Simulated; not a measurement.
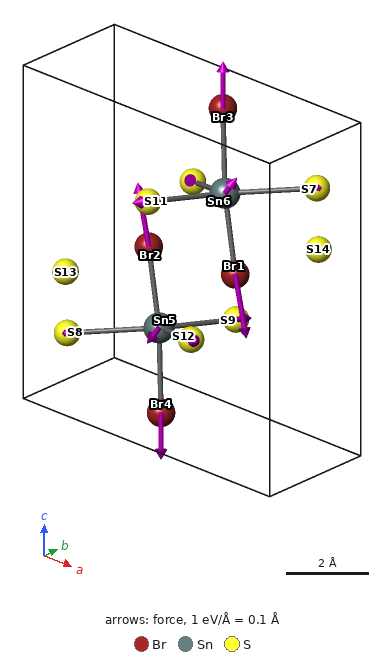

Starting geometry of crystalline SnS₄Br₂ (a generated structure, set up in P2_1/m) with the computed forces as purple arrows. A ball-and-stick model of the cell of the calculation, seen slightly off an axis.

The start is a swapped structure.

These are results of DFT, PAW plane waves, PBE, not measurements. Set-up: plane-wave cutoff 420 eV; k-point mesh 4 × 4 × 4; occupations cold; smearing width 0.0316 eV; no spin polarisation; cell and atoms relaxed; at most 80 steps.

Is this structure relaxed? If not, where do the atoms go?

It isn't relaxed: the largest force vector, on Br atoms, is 16.16 eV/Å. The final displacements follow the starting forces only in part (cosine between the two patterns 0.32). Over 36 accepted moves (41 points after the start) the energy falls by 24.071 eV per cell of the calculation. Largest force component: 14 eV/Å at the start, 0.0034 eV/Å at the end. The pressure goes from 22.72 to 0.00 GPa. The line search rejected the trial steps at points 28, 33, 36 of the run, counted from 0. The SCF was repeated twice at an unchanged geometry on a basis and grid sized afresh for the cell, which shifted the energy by 90.2 meV per cell of the calculation at most. The largest moves relative to the cell, 2.31 Å, are those of Br atoms. By element the largest moves are Br 2.31 Å, S 1.40 Å, Sn 1.37 Å. Cell: a 6.761 → 7.711 Å (+14.1 %), b 6.792 → 6.672 Å (−1.8 %), c 8.307 → 10.518 Å (+26.6 %), β 108.2° → 112.2°. Volume +38.3 %. Among the contacts that change: Br–S 3.090 → 5.245 Å, Br–Sn 2.114 → 4.266 Å, S–S 3.642 → 2.066 Å, Br–S 3.149 → 4.588 Å. New near contacts form: Br–S (3.00 → 2.21 Å), Br–S (3.03 → 2.28 Å), S–S (3.64 → 2.07 Å). Near contacts open: Br–Sn (2.11 → 4.27 Å). Among the angles between lasting bonds that change: Br–Sn–S 94.1° → 132.2°, S–Sn–S 99.3° → 74.7°, S–Sn–S 130.2° → 110.4°. The space group stays P2_1/m (No. 11).

Time and hardware: the run behind this (14 atoms in its input) took 27 min of wall time on 2 threads of Arm Neoverse V1, with a peak memory of 1.2 GiB. Command: `dft run input.yaml --threads 2 --pin off --max-ram 2560MiB --backend cpu --events-out ev --progress --plain --runs-dir out`. The host was shared, so the time is rough. The program was a development build.
